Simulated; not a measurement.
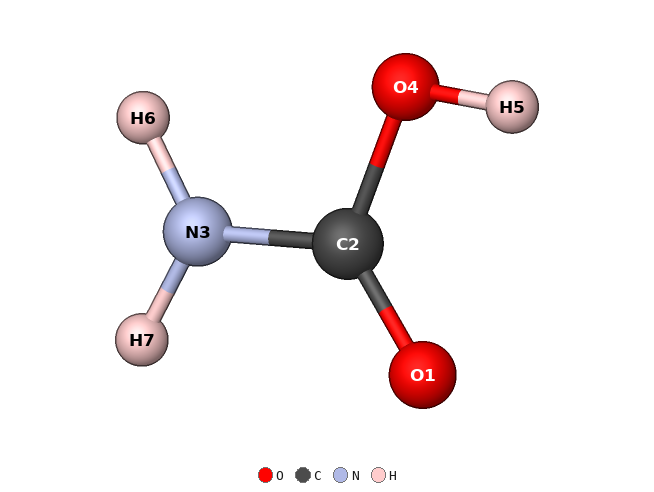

Sticks follow a distance rule. Harmonic vibrations computed with RKS PBE0-D4/def2-TZVP at a stationary point of the same level.

Q: How many imaginary frequencies does it have?

A: A first-order saddle point: one imaginary frequency, 64i cm⁻¹.

Q: How many vibrational modes are there, and where do they lie?

A: 15 modes: 64i, 486, 491, 592, 593, 798, 977, 1084, 1235, 1449, 1620, 1858, 3655, 3791, 3836 cm⁻¹.

Timing: a run of the PBE0-D4/def2-TZVP vibrational analysis behind this (7 atoms in its input) took 36 s on 4 threads of Arm Neoverse V1. The host was shared, so the time is rough. The program was a development build.
